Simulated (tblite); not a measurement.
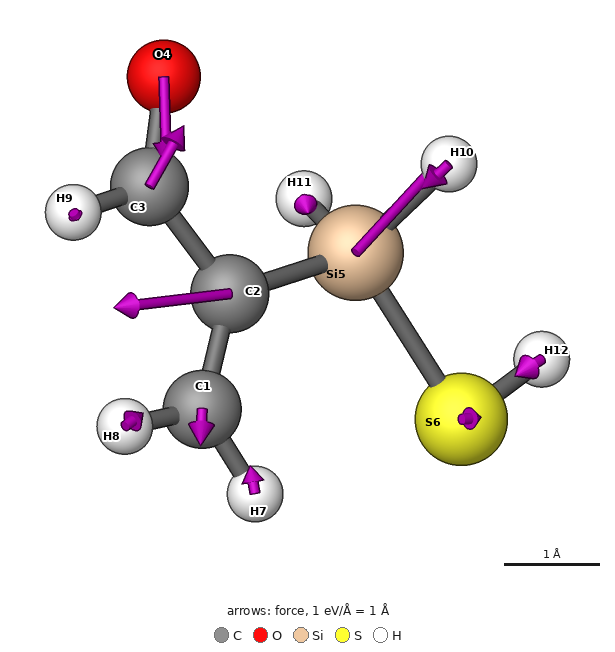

Starting geometry of C$_{3}$H$_{6}$OSSi with the computed forces as purple arrows. The picture is a ball-and-stick view, seen from a free direction.

Level of theory: GFN2-xTB geometry optimisation, gas phase (tblite). 

What follows when this structure is relaxed?

Answer. It isn't relaxed: the largest force vector, on Si5, is 1.64 eV/Å. The final displacements have little in common with the starting forces (cosine between the two patterns 0.26). O4 moves most after the best rigid fit: 0.15 Å. By element the largest moves are O 0.15 Å, H 0.10 Å, S 0.10 Å, Si 0.09 Å, C 0.05 Å. Among the contacts that change: C2–Si5 1.838 → 1.888 Å, Si5–H10 1.485 → 1.458 Å, C2–C3 1.480 → 1.457 Å, S6–H12 1.342 → 1.321 Å. Among the angles between lasting bonds that change: C2–Si5–S6 110.5° → 104.2°, C3–C2–Si5 115.7° → 110.1°, C1–C2–C3 117.5° → 122.0°. Over 28 geometry steps the energy falls by 9.30 kJ/mol. The run took 0.22 s on 1 thread of Intel(R) Xeon(R) Platinum 8488C, with other jobs on the host.
